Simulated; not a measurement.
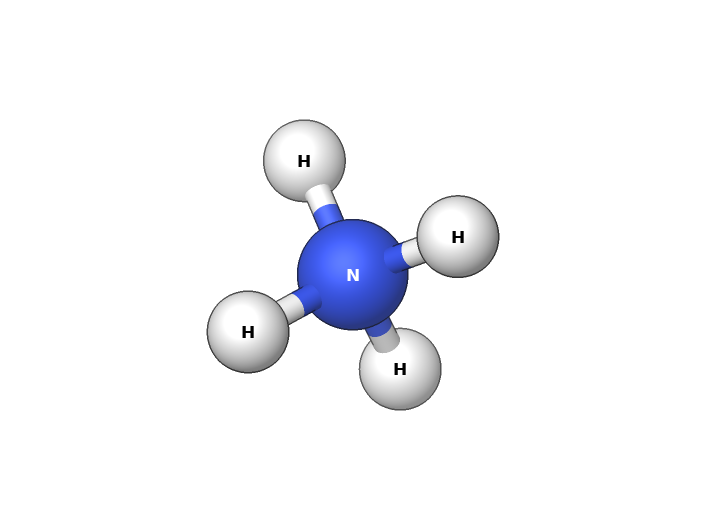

The picture shows a molecular structure as a ball-and-stick model.

State: charge +1, singlet. Computed geometry: PBE0-D4/def2-TZVP optimisation. No frequency run is at hand to confirm it as a minimum.

**What is the molecular formula?**

NH4(+), 5 atoms: 1 nitrogen and 4 hydrogen.

**How many atoms are distinct by symmetry?**

2: 1 N, 4 H.

Time and hardware: the PBE0-D4/def2-TZVP relaxation behind this (5 atoms in its input) needed 0.8 s on 4 threads of Arm Neoverse V2. The host was shared, and the program was a development build.
